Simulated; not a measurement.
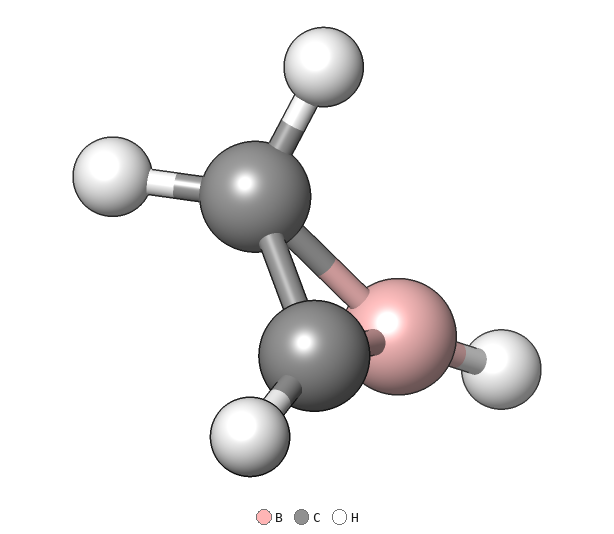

Figure made from data computed with an electronic-structure code.

Every bond is drawn as one stick, whatever its order.

State: neutral, doublet.

Description:

Formula C2H4B. SMILES: `B1[CH]C1`. Independent rings (smallest set): 1 of 3 members. Among its groups: B–H bond. The point group is C1. It is an open-shell species.

The PBE0-D4/def2-TZVP relaxation behind this (7 atoms in its input) took 16 s on 2 threads of Arm Neoverse V2. The host was shared with other jobs. The program was a development build.
